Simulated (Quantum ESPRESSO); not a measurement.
# Electron bands of PbClF

A single layer of PbClF with a hexagonal cell, 2.6 Å from its lowest to its highest nuclei, with a = 4.059 Å in the plane. These bands were calculated in Quantum ESPRESSO with the PBE functional (a plane-wave cutoff of 1034 eV). Dots are the computed points. Zero is the top of the valence band.

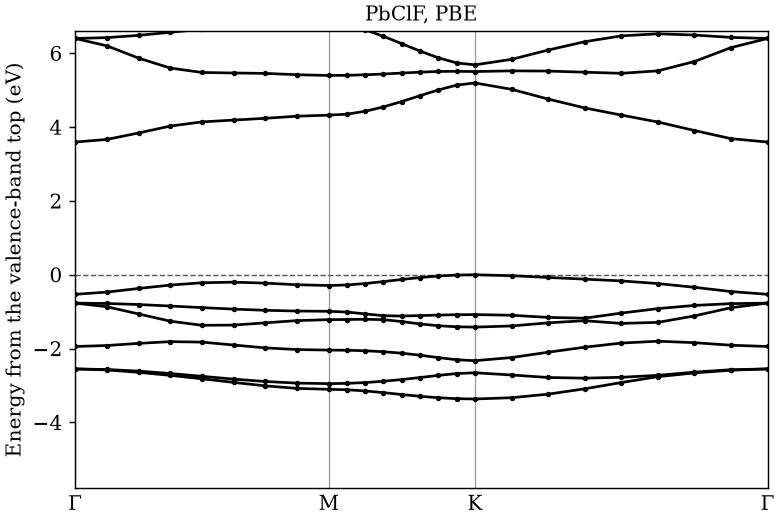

## Questions

1. Where on the path does the valence band peak?
2. Where is the bottom of the conduction band?
3. Is the gap on this path direct, and how large is it?

## Answers

1. At K.
2. At Γ.
3. Indirect, 3.60 eV; the smallest vertical gap is 4.13 eV.

PBE as a rule gives too small a gap, so the measured one is probably larger. Spin–orbit coupling is left out.

Measured cost of this study's runs, whether or not they are used above (Quantum ESPRESSO's pw.x, PBE, PbClF, 3 atoms, cutoff 76 Ry), all on 4 MPI ranks of Arm Neoverse V2, shared host:

| run | k-mesh | wall time |
| --- | --- | --- |
| SCF | 9×9×1 | 18 s |
| bands at fixed density | – | 10 s |

Each time is that of one step. Some steps read the files of earlier runs, which need not all be listed here.

[This study's Quantum ESPRESSO runs used version 7.5.]
